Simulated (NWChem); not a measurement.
**SiHBr: single-point calculation**

System: SiHBr.
Method: revPBE/def2-SVP, RKS, dispersion D3(0) (NWChem 7.3.0).

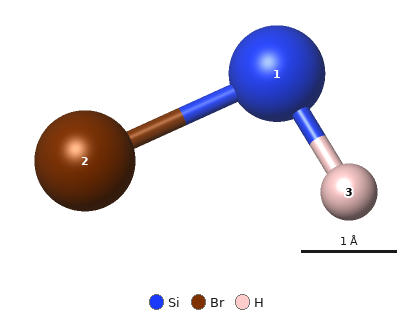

The structure (ball-and-stick view, seen at a tilt; atoms are numbered from 1 in the order of the input).

**Input file**
```
echo
start geom
memory total 2200 mb

geometry units angstroms noautosym nocenter noautoz
  Si       2.754430      -2.676870       0.164170
  Br       2.189240      -4.768200      -0.424050
  H        1.596720      -2.035940      -0.598130
end

basis "ao basis" spherical bse
  * library def2-SVP
end

dft
  xc revpbe cpbe96
  mult 1
  disp vdw 3
  grid fine
  convergence energy 1e-08
  maxiter 100
  mulliken
  noprint "final vectors analysis"
end

task dft energy
```

Launch command:
```bash
nwchem geom.nw > geom.out
```

**Output**
```
============================== echo of input deck ==============================
echo
start geom
memory total 2200 mb

geometry units angstroms noautosym nocenter noautoz
  Si       2.754430      -2.676870       0.164170
  Br       2.189240      -4.768200      -0.424050
  H        1.596720      -2.035940      -0.598130
end

basis "ao basis" spherical bse
  * library def2-SVP
end

dft
  xc revpbe cpbe96
  mult 1
  disp vdw 3
  grid fine
  convergence energy 1e-08
  maxiter 100
  mulliken
  noprint "final vectors analysis"
end

task dft energy
================================================================================

             Northwest Computational Chemistry Package (NWChem) 7.3.0
             --------------------------------------------------------

           Job information
           ---------------

    nwchem branch   = 7.3.0
    use scalapack   = T
    input           = geom.nw
    prefix          = geom.
    data base       = ./geom.db
    status          = startup
    nproc           =        1

           Memory information
           ------------------

    heap     =     72089594 doubles =      550.0 Mbytes
    stack    =     72089599 doubles =      550.0 Mbytes
    global   =    144179200 doubles =     1100.0 Mbytes (distinct from heap & stack)
    total    =    288358393 doubles =     2200.0 Mbytes
    verify   = yes
    hardfail = no

           Directory information
           ---------------------

  0 permanent = .
  0 scratch   = .

                                NWChem Input Module
                                -------------------

 Scaling coordinates for geometry "geometry" by  1.889725989
 (inverse scale =  0.529177249)

                             Geometry "geometry" -> ""
                             -------------------------

 Output coordinates in angstroms (scale by  1.889725989 to convert to a.u.)

  No.       Tag          Charge          X              Y              Z
 ---- ---------------- ---------- -------------- -------------- --------------
    1 Si                  14.0000     2.75443000    -2.67687000     0.16417000
    2 Br                  35.0000     2.18924000    -4.76820000    -0.42405000
    3 H                    1.0000     1.59672000    -2.03594000    -0.59813000

      Atomic Mass
      -----------

      Si                27.976930
      Br                79.916500
      H                  1.007825

 Effective nuclear repulsion energy (a.u.)     126.9733741882

            Nuclear Dipole moment (a.u.)
            ----------------------------
        X                 Y               Z
 ---------------- ---------------- ----------------
   220.6862449600  -390.0377810840   -24.8338340789

            XYZ format geometry
            -------------------
     3
 geometry
 Si                    2.75443000    -2.67687000     0.16417000
 Br                    2.18924000    -4.76820000    -0.42405000
 H                     1.59672000    -2.03594000    -0.59813000

 ==============================================================================
                                internuclear distances
 ------------------------------------------------------------------------------
       center one      |      center two      | atomic units |  angstroms
 ------------------------------------------------------------------------------
    2 Br               |   1 Si               |     4.24205  |     2.24479
    3 H                |   1 Si               |     2.88589  |     1.52715
 ------------------------------------------------------------------------------
                         number of included internuclear distances:          2
 ==============================================================================

 ==============================================================================
                                 internuclear angles
 ------------------------------------------------------------------------------
        center 1       |       center 2       |       center 3       |  degrees
 ------------------------------------------------------------------------------
    2 Br               |   1 Si               |   3 H                |    93.98
 ------------------------------------------------------------------------------
                            number of included internuclear angles:          1
 ==============================================================================

 Summary of "ao basis" -> "" (spherical)
 ------------------------------------------------------------------------------
       Tag                 Description            Shells   Functions and Types
 ---------------- ------------------------------  ------  ---------------------
 *                          def2-SVP                  on all atoms

  pbe96 is a nonlocal functional; adding pw91lda local functional.

                                 NWChem DFT Module
                                 -----------------

                      Basis "ao basis" -> "ao basis" (spherical)
                      -----
  [basis functions not shown]

 Summary of "ao basis" -> "ao basis" (spherical)
 ------------------------------------------------------------------------------
       Tag                 Description            Shells   Functions and Types
 ---------------- ------------------------------  ------  ---------------------
 Si                         def2-SVP                 8       18   4s3p1d
 Br                         def2-SVP                12       32   5s4p3d
 H                          def2-SVP                 3        5   2s1p

 Summary of "ao basis" -> "ao basis" (spherical)
 ------------------------------------------------------------------------------
       Tag                 Description            Shells   Functions and Types
 ---------------- ------------------------------  ------  ---------------------
 Si                         def2-SVP                 8       18   4s3p1d
 Br                         def2-SVP                12       32   5s4p3d
 H                          def2-SVP                 3        5   2s1p

  Caching 1-el integrals
  itol2e modified to match energy
  convergence criterion.
  tol_rho modified to match energy
  convergence criterion.

            General Information
            -------------------
          SCF calculation type: DFT
          Wavefunction type:  closed shell.
          No. of atoms     :     3
          No. of electrons :    50
           Alpha electrons :    25
            Beta electrons :    25
          Charge           :     0
          Spin multiplicity:     1
          Use of symmetry is: off; symmetry adaption is: off
          Maximum number of iterations: 100
          AO basis - number of functions:    55
                     number of shells:    23
          Convergence on energy requested:  1.00D-08
          Convergence on density requested:  1.00D-05
          Convergence on gradient requested:  5.00D-04

              XC Information
              --------------
                        RevPBE Exchange Functional  1.000
            Perdew 1991 LDA Correlation Functional  1.000 local
           PerdewBurkeErnz. Correlation Functional  1.000 non-local

             Grid Information
             ----------------
          Grid used for XC integration:  fine
          Radial quadrature: Mura-Knowles
          Angular quadrature: Lebedev.
          Tag              B.-S. Rad. Rad. Pts. Rad. Cut. Ang. Pts.
          ---              ---------- --------- --------- ---------
          Si                  1.10      123           8.0       770
          Br                  1.15      140           9.0       974
          H                   0.35       60           9.0       590
          Grid pruning is: on
          Number of quadrature shells:   323
          Spatial weights used:  Erf1

          Convergence Information
          -----------------------
          Convergence aids based upon iterative change in
          total energy or number of iterations.
          Levelshifting, if invoked, occurs when the
          HOMO/LUMO gap drops below (HL_TOL):  1.00D-02
          DIIS, if invoked, will attempt to extrapolate
          using up to (NFOCK): 10 stored Fock matrices.

                    Damping( 0%)  Levelshifting(0.5)       DIIS
                  --------------- ------------------- ---------------
          dE  on:    start            ASAP                start
          dE off:    2 iters        100 iters           100 iters

      Screening Tolerance Information
      -------------------------------
          Density screening/tol_rho:  1.00D-11
          AO Gaussian exp screening on grid/accAOfunc:  18
          CD Gaussian exp screening on grid/accCDfunc:  20
          XC Gaussian exp screening on grid/accXCfunc:  20
          Schwarz screening/accCoul:  1.00D-09

      Dispersion Parameters
      ---------------------

             DFT-D3 Model
          s6 scale factor  :        1.000000000000
          s8 scale factor  :        1.010000000000
          sr6 scale factor :        0.923000000000
          sr8 scale factor :        1.000000000000
              vdW contrib  :       -0.001067370387

      Superposition of Atomic Density Guess
      -------------------------------------

 Sum of atomic energies:       -2861.32363187

      Non-variational initial energy
      ------------------------------

 Total energy =   -2861.499745
 1-e energy   =   -4236.100445
 2-e energy   =    1247.627326
 HOMO         =      -0.226826
 LUMO         =      -0.065070

   Time after variat. SCF:      0.4

     ---------------------------------------------
      Total Density - Mulliken Population Analysis
     ---------------------------------------------

    Atom       Charge   Shell Charges
 -----------   ------   -------------------------------------------------------
    1 Si  14    13.35   2.00  1.99  1.25  0.60  5.93  0.69  0.80  0.08
    2 Br  35    35.46   2.00  2.00  2.00  1.37  0.58  6.00  5.99  2.40  3.11  8.23  1.73  0.06
    3 H    1     1.19   0.73  0.45  0.01
   Time prior to 1st pass:      0.4

 Grid_pts file          = ./geom.gridpts.0
 Record size in doubles =  12289        No. of grid_pts per rec  =   3070
 Max. records in memory =    114        Max. recs in file   = *********

           Memory utilization after 1st SCF pass:
           Heap Space remaining (MW):       37.13            37130202
          Stack Space remaining (MW):       72.09            72089164

   convergence    iter        energy       DeltaE   RMS-Dens  Diis-err    time
 ---------------- ----- ----------------- --------- --------- ---------  ------
 d= 0,ls=0.0,diis     1  -2863.5140799914 -2.99D+03  2.30D-02  3.15D-01     1.3
 d= 0,ls=0.0,diis     2  -2863.3983256350  1.16D-01  1.97D-02  8.76D-01     2.0
 d= 0,ls=0.0,diis     3  -2863.5406117396 -1.42D-01  6.19D-03  5.19D-02     2.7
 d= 0,ls=0.0,diis     4  -2863.5509712825 -1.04D-02  1.70D-03  3.38D-03     3.4
 d= 0,ls=0.0,diis     5  -2863.5514913807 -5.20D-04  4.57D-04  4.88D-04     4.2
  Resetting Diis
 d= 0,ls=0.0,diis     6  -2863.5515819489 -9.06D-05  4.46D-05  3.12D-06     5.0
 d= 0,ls=0.0,diis     7  -2863.5515824815 -5.33D-07  1.58D-05  2.42D-07     5.8
 d= 0,ls=0.0,diis     8  -2863.5515824797  1.81D-09  9.03D-06  2.35D-07     6.6

         Total DFT energy =    -2863.551582479687
      One electron energy =    -4236.334435999687
           Coulomb energy =     1358.085944187470
    Exchange-Corr. energy =     -112.275397485249
 Nuclear repulsion energy =      126.973374188166

    Dispersion correction =       -0.001067370387

 Numeric. integr. density =       49.999999785094

     Total iterative time =      6.1s

     ---------------------------------------------
      Total Density - Mulliken Population Analysis
     ---------------------------------------------

    Atom       Charge   Shell Charges
 -----------   ------   -------------------------------------------------------
    1 Si  14    13.72   2.00  1.99  1.35  0.52  5.92  0.96  0.87  0.12
    2 Br  35    35.20   2.00  2.00  1.99  1.46  0.50  6.00  5.97  2.37  2.88  8.19  1.75  0.10
    3 H    1     1.08   0.74  0.33  0.01

     -------------------------------------------
      Total Density - Lowdin Population Analysis
     -------------------------------------------

    Atom       Charge   Shell Charges
 -----------   ------   -------------------------------------------------------
    1 Si  14    13.83   2.00  1.96  1.04  0.66  5.80  1.04  1.16  0.18
    2 Br  35    35.05   2.00  2.00  1.96  1.15  0.74  5.99  5.81  2.46  2.90  7.83  2.04  0.17
    3 H    1     1.12   0.66  0.43  0.03

 center of mass
 --------------
 x =   4.40108654 y =  -7.94752208 z =  -0.51881716

 moments of inertia (a.u.)
 ------------------
         366.742560103212         -81.698131824845         -25.462883284447
         -81.698131824845          51.571648438945         -88.483160085775
         -25.462883284447         -88.483160085775         366.344200004158

     Multipole analysis of the density
     ---------------------------------

     L   x y z        total         alpha         beta         nuclear
     -   - - -        -----         -----         ----         -------
     0   0 0 0     -0.000000    -25.000000    -25.000000     50.000000

     1   1 0 0     -0.032971   -110.359608   -110.359608    220.686245
     1   0 1 0      0.290309    195.164045    195.164045   -390.037781
     1   0 0 1      0.002740     12.418287     12.418287    -24.833834

     2   2 0 0    -24.864644   -506.155017   -506.155017    987.445391
     2   1 1 0      1.639466    843.291006    843.291006  -1684.942547
     2   1 0 1     -1.616446     47.609110     47.609110    -96.834666
     2   0 2 0    -27.566192  -1621.145046  -1621.145046   3214.723899
     2   0 1 1     -0.165875   -117.631170   -117.631170    235.096465
     2   0 0 2    -23.405836    -24.252939    -24.252939     25.100042

 Task  times  cpu:        6.5s     wall:        6.5s
 Total times  cpu:        6.6s     wall:        6.6s
```

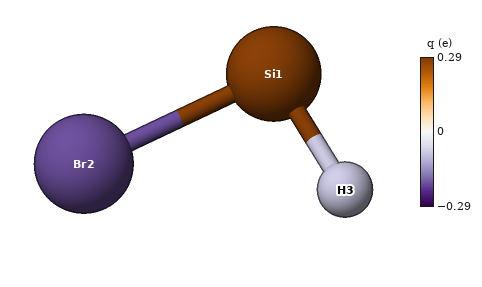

Mulliken charges, as the colour of each atom (ball-and-stick view, seen at a tilt; atoms are numbered from 1 in the order of the input). By element: Si +0.28, Br −0.20 and H −0.08 e.

**Results in brief**

```csv
quantity,value
outcome,converged
total energy,−2863.551582 hartree
dispersion energy,−0.001067 hartree
basis functions,55
dipole moment,0.74 D
hardware,"1 thread of Intel Xeon @ 2.50GHz (Skylake/Cascade Lake), 16 GiB of memory available, shared host"
wall time,7.2 s
peak memory,0.12 GiB
```
